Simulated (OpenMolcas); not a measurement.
**Single-point calculation, with input and output: BHCl2 (charge +1) (part 1 of 3)**

BHCl2, charge +1, multiplicity 2, computed with MRCI/STO-3G (OpenMolcas 26.06).

The geometry is that of the parent species in another charge or spin state. The geometry comes from this level: GFN2-xTB.

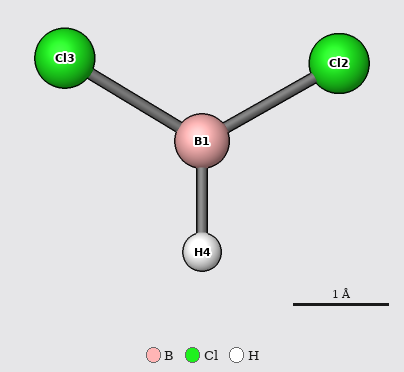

Fig. 1: The structure as given in the input (ball-and-stick view, seen at a tilt; atoms are numbered from 1 in the order of the input).

Input:
```
&GATEWAY
  BasLib=$CurrDir
  Coord
  4
  angstrom
  B       -0.067270      -0.112350       0.001160
  Cl       1.633390      -0.145760       0.012580
  Cl      -0.893540       1.375320      -0.017490
  H       -0.672580      -1.117210       0.003750
  Basis=STO-3G
  Group=NoSym

&SEWARD

&RASSCF
  FileOrb=$CurrDir/step2.RasOrb
  Spin=2
  Nactel=3 0 0
  Inactive=18
  Ras2=3
  OrbListing=Nothing
  OrbAppear=Compact

&MOTRA
  LumOrb
  Frozen=11

&GUGA
  Electrons=17
  Spin=2
  Inactive=7
  Active=3
  CIAll=1

&MRCI
  SDCI
```

Launched with:
```bash
export MOLCAS_MEM=1860
pymolcas step5.inp > step5.log
```

What the program printed:
```
--- Start Module: gateway ---

                                              &GATEWAY

                       available to each process: 1.9 GB of memory, 1 thread

 Basis Set     1 Label: B.STO-3G
 Basis set is read from library:.
 basistype.tbl is not found

 Basis Set     2 Label: CL.STO-3G
 Basis set is read from library:.
 basistype.tbl is not found

 Basis Set     3 Label: H.STO-3G
 Basis set is read from library:.
 basistype.tbl is not found

++    Symmetry information:
      ---------------------

                    Character Table for C1

                             E
                    a        1  x, y, xy, Rz, z, xz, Ry, yz, Rx, I
--

++    Basis set information:
      ----------------------

      Basis set label: B.STO-3G.........

      Electronic valence basis set:
      ------------------
      Associated Effective Charge   5.000000 au
      Associated Actual Charge      5.000000 au
      Nuclear Model: Point charge

      Shell  nPrim  nBasis  Cartesian Spherical Contaminant
         s       6       2        X
         p       3       1        X

      Basis set label: CL.STO-3G.........

      Electronic valence basis set:
      ------------------
      Associated Effective Charge  17.000000 au
      Associated Actual Charge     17.000000 au
      Nuclear Model: Point charge

      Shell  nPrim  nBasis  Cartesian Spherical Contaminant
         s       9       3        X
         p       6       2        X

      Basis set label: H.STO-3G.........

      Electronic valence basis set:
      ------------------
      Associated Effective Charge   1.000000 au
      Associated Actual Charge      1.000000 au
      Nuclear Model: Point charge

      Shell  nPrim  nBasis  Cartesian Spherical Contaminant
         s       3       1        X
--

++    Molecular structure info:
      -------------------------

                    ************************************************
                    **** Cartesian Coordinates / bohr, angstrom ****
                    ************************************************

     Center  Label                x              y              z                     x              y              z
        1      B1              -0.127122      -0.212311       0.002192             -0.067270      -0.112350       0.001160
        2      CL2              3.086660      -0.275446       0.023773              1.633390      -0.145760       0.012580
        3      CL3             -1.688546       2.598978      -0.033051             -0.893540       1.375320      -0.017490
        4      H4              -1.270992      -2.111221       0.007086             -0.672580      -1.117210       0.003750

                    ***************************************
                    *    InterNuclear Distances / bohr    *
                    ***************************************

               1 B1            2 CL2           3 CL3           4 H4
    1 B1       0.000000
    2 CL2      3.214474        0.000000
    3 CL3      3.215996        5.573880        0.000000
    4 H4       2.216827        4.728581        4.728841        0.000000

                    *******************************************
                    *    InterNuclear Distances / angstrom    *
                    *******************************************

               1 B1            2 CL2           3 CL3           4 H4
    1 B1       0.000000
    2 CL2      1.701026        0.000000
    3 CL3      1.701832        2.949570        0.000000
    4 H4       1.173094        2.502257        2.502395        0.000000
--

            Nuclear Potential Energy            114.16785317 au

--- Stop Module: gateway /rc=_RC_ALL_IS_WELL_ ---

--- Start Module: seward ---

                                              &SEWARD

                       available to each process: 1.9 GB of memory, 1 thread

               SEWARD will generate:
                  Multipole Moment integrals up to order  2
                  Kinetic Energy integrals
                  Nuclear Attraction integrals (point charge)
                  One-Electron Hamiltonian integrals
                  Velocity integrals
                  Orbital angular momentum around (  0.5638   0.9369  -0.0036 )
                  Velocity quadrupole around (  0.5638   0.9369  -0.0036 )
                  Two-Electron Repulsion integrals

                   Integrals are discarded if absolute value <: 1.00E-14
                   Integral cutoff threshold is set to       <: 1.00E-16

            Nuclear Potential Energy            114.16785317 au

      Basis set specifications :
      Symmetry species         a
      Basis functions           24

--- Stop Module: seward /rc=_RC_ALL_IS_WELL_ ---
--- Module seward spent 1 second ---

--- Start Module: rasscf ---

                                              &RASSCF

                       available to each process: 1.9 GB of memory, 1 thread

      Header of the ONEINT file:
      --------------------------

      OrdInt status: non-squared

      Cartesian coordinates in angstrom:
      -----------------------------------------------------
      No.  Label        X            Y            Z
      -----------------------------------------------------
       1   B1        -0.06727000  -0.11235000   0.00116000
       2   CL2        1.63339000  -0.14576000   0.01258000
       3   CL3       -0.89354000   1.37532000  -0.01749000
       4   H4        -0.67258000  -1.11721000   0.00375000
      -----------------------------------------------------
      Nuclear repulsion energy =  114.16785317

++    Wave function specifications:
      -----------------------------

      Number of closed shell electrons          36
      Number of electrons in active shells       3
      Max number of holes in RAS1 space          0
      Max nr of electrons in RAS3 space          0
      Number of inactive orbitals               18
      Number of active orbitals                  3
      Number of secondary orbitals               3
      Spin quantum number                      0.5
      State symmetry                             1
--

++    Orbital specifications:
      -----------------------

      Symmetry species                           1
                                                 a
      Frozen orbitals                            0
      Inactive orbitals                         18
      Active orbitals                            3
      RAS1 orbitals                              0
      RAS2 orbitals                              3
      RAS3 orbitals                              0
      Secondary orbitals                         3
      Deleted orbitals                           0
      Number of basis functions                 24
--

++    CI expansion specifications:
      ----------------------------

      Number of CSFs                             8
      Number of determinants                     9
      Number of root(s) required                 1
      Root chosen for geometry opt.              1
      CI root used                               1

      highest root included in the CI            1
      max. size of the explicit Hamiltonian      8
--

++    Optimization specifications:
      ----------------------------

      RASSCF algorithm: Conventional
      Maximum number of macro iterations       200
      Maximum number of SX iterations          100
      Threshold for RASSCF energy            1.000E-08
      Threshold for max MO rotation          1.000E-01
      Threshold for max BLB element          1.000E-04
      Level shift parameter                  5.000E-01
      Make Quasi-Newton update
--

      The MO-coefficients are taken from the file:
      step2.RasOrb
      Title: RASSCF average (pseudo-natural) orbitals

      Total molecular charge    1.00

      ************************************************************************************************************************
      *                                            Wave function control section                                             *
      ************************************************************************************************************************

                                         RASSCF iterations: Energy and convergence statistics
                                         ----------------------------------------------------

          iter iter root      energy       change     param      element    value   shift minimum  type update hh:mm:ss
 Nr of preliminary CI iterations:   1
        1   1    3    1  -933.79460908    0.00E+00   1.71E-05   14  22 1  4.00E-06   0.45   0.00    SX    NO    0:00:00
        2   1    3    1  -933.79460908   -8.89E-11   6.49E-06   14  22 1  2.24E-06   0.45   0.00    SX    NO    0:00:00
        3   1    3    1  -933.79460908   -2.43E-11   3.21E-06   14  22 1  1.27E-06   0.45   0.00    SX    NO    0:00:00
        4   1    2    1  -933.79460908   -7.16E-12   1.99E-06   18  22 1  8.39E-07   0.45   0.00    SX    NO    0:00:00
      Convergence after  4 iterations
        5   1    2    1  -933.79460908   -2.61E-12   1.99E-06   18  22 1  5.96E-07   0.45   0.00    SX    NO    0:00:00

      ************************************************************************************************************************
                                                      Wave function printout:
                       occupation of active orbitals, and spin coupling of open shells (u,d: Spin up or down)
      ************************************************************************************************************************

      Note: transformation to natural orbitals
      has been made, which may change the order of the CSFs.

      printout of CI-coefficients larger than  0.05 for root  1
      energy=    -933.794609
      conf/sym  111     Coeff  Weight
             1  2u0   0.99595 0.99191
             8  0u2   0.08226 0.00677

      Natural orbitals and occupation numbers for root  1
      sym 1:   1.984794   1.000028   0.015178

      ************************************************************************************************************************
      *                                                    Final results                                                     *
      ************************************************************************************************************************

++    Final optimization conditions:
      ------------------------------

      Average CI energy                            -933.79460908
      RASSCF energy for state  1                   -933.79460908
      Super-CI energy                                -0.00000000
      RASSCF energy change                           -0.00000000
      Max change in MO coefficients               2.924E-06
      Max non-diagonal density matrix element     1.989E-06
      Maximum BLB matrix element                  5.956E-07
      (orbital pair  18,  22 in symmetry   1)
      Norm of electronic gradient            1.178E-06
--

      Final state energy(ies):
      ------------------------

::    RASSCF root number  1 Total energy:   -933.79460908
      Von Neumann Entropy (Root   1) =  0.56436

      Mulliken population analysis for root number:  1
      -----------------------------------------------

++    Molecular charges:
      ------------------

      Mulliken charges per centre
      ---------------------------

                B1      CL2     CL3     H4
      Total    4.6332 16.9601 16.5158  0.8909

      N-E      0.3668  0.0399  0.4842  0.1091

      Total electronic charge=   39.000000

      Total            charge=    1.000000
--

      Expectation values of various properties for root number:  1
      -----------------------------------------------------------

++    Molecular properties:
      ---------------------

      Charge (e):
                      =    1.0000
      Dipole Moment (debye):
      Origin of the operator (angstrom)=    0.2984    0.4958   -0.0019
                   X= -3.8403E+00               Y=  5.9718E-01               Z= -2.9412E-02           Total=  3.8866E+00
      Center of Charge (angstrom)
                     X=   -0.50115284               Y=    0.62013153               Z=   -0.00801648
      Quadrupole Moment (debye*angstrom):
      Origin of the operator (angstrom)=    0.2984    0.4958   -0.0019
                  XX= -2.3054E+01              XY= -9.0565E-01              XZ=  3.4692E-02              YY= -2.4865E+01
                  YZ= -2.4786E-02              ZZ= -2.7052E+01
      In traceless form (debye*angstrom)
                  XX=  2.9043E+00              XY= -1.3585E+00              XZ=  5.2038E-02              YY=  1.8815E-01
                  YZ= -3.7179E-02              ZZ= -3.0925E+00
--

      Mulliken spin population analysis for root number:  1
      ---------------------------------------------------

++    Molecular charges:
      ------------------

      Mulliken spin population per centre
      ---------------------------

                B1      CL2     CL3     H4
      Total   -0.0125  0.0641  0.9179  0.0306

      Total electronic spin=    1.000000
--

      Average orbitals are written to the RASORB file
      Natural orbitals for root   1 are written to the RASORB.1 file
      Spin density orbitals for root   1 are written to the SPDORB.1 file

--- Stop Module: rasscf /rc=_RC_ALL_IS_WELL_ ---

--- Start Module: motra ---

                                               &MOTRA

                       available to each process: 1.9 GB of memory, 1 thread

      *** WARNING: Default frozen orbitals is overwritten by user input.
      *** Default values:  11

      Header of the integral files:

      Header of MO coefficients source file:
      * RASSCF average (pseudo-natural) orbitals

      Cartesian coordinates in angstrom:
      -----------------------------------------------------
      No.  Label        X            Y            Z
      -----------------------------------------------------
       1   B1        -0.06727000  -0.11235000   0.00116000
       2   CL2        1.63339000  -0.14576000   0.01258000
       3   CL3       -0.89354000   1.37532000  -0.01749000
       4   H4        -0.67258000  -1.11721000   0.00375000
      -----------------------------------------------------
      Nuclear repulsion energy =  114.16785317

      Orbital specifications:
      -----------------------

      Symmetry species:              1
      Number of basis functions:    24
      Frozen orbitals:              11
      Deleted orbitals:              0
      Number of orbitals used:      13

       SYMMETRY  BASIS FUNCTIONS       ORBITALS      INTEGRALS   CPU(SEC)  I/O(SEC)
        1 1 1 1   24  24  24  24    13  13  13  13        4186       0.00      0.00

       TOTAL CPU TIME(SEC)    0.00TOTAL I/O TIME(SEC)    0.00

--- Stop Module: motra /rc=_RC_ALL_IS_WELL_ ---

--- Start Module: guga ---

                                               &GUGA

                       available to each process: 1.9 GB of memory, 1 thread

      ************************************************************************************************************************
      *                                                        Title:                                                        *
      *                                                 (No title was given)                                                 *
      ************************************************************************************************************************

      ALL SINGLE AND DOUBLE REPLACEMENTS

      NUMBER OF ELECTRONS IN CI        17
      TOTAL SPIN QUANTUM NUMBER      0.50

              ORBITALS PER SYMMETRY
                  1
      INACTIVE    7
      ACTIVE      3
      VALENCE     0
      CORE        0
      ONEOCC      0
  Number of vertices                  146                  123

      INTERNAL CONFIGURATIONS (FORMAL)

      NUMBER OF VALENCE STATES             218
      NUMBER OF DOUBLET COUPLED SINGLES    632
      NUMBER OF TRIPLET COUPLED DOUBLES    255
      NUMBER OF SINGLET COUPLED DOUBLES    290

      OCCUPATION OF REFERENCE STATES

      REF.STATE  ORB: 1   2   3
          1           0   1   2
          2           0   2   1
          3           1   0   2
          4           1   1   1
          5           1   1   1
          6           1   2   0
          7           2   0   1
          8           2   1   0
      WAVE-FUNCTION SYMMETRY LABEL:  1

      INTERNAL CONFIGURATIONS (REAL)

      NUMBER OF VALENCE STATES             218
      NUMBER OF DOUBLET COUPLED SINGLES    632
      NUMBER OF TRIPLET COUPLED DOUBLES    255
      NUMBER OF SINGLET COUPLED DOUBLES    290

      COEFFICIENTS FOR DIAG    18667
      TIME FOR DIAG                0

      COEFFICIENTS FOR ABCI     3747
      MAXIMUM NUMBER OF ELEMENTS  1249
      TIME FOR ABCI                0

      COEFFICIENTS FOR IJKL   454318
      TIME FOR IJKL                0

      COEFFICIENTS FOR AIBJ    56617
      DIFFERENT TYPES     2387     2621     7696     8676     2999     3880    28248
      TIME FOR AIBJ                0
```

The OpenMolcas run behind this (4 atoms in its input) needed 4.2 s of wall time on one thread of AMD EPYC 7R43 (Zen 3). The host was shared, so the time is rough.
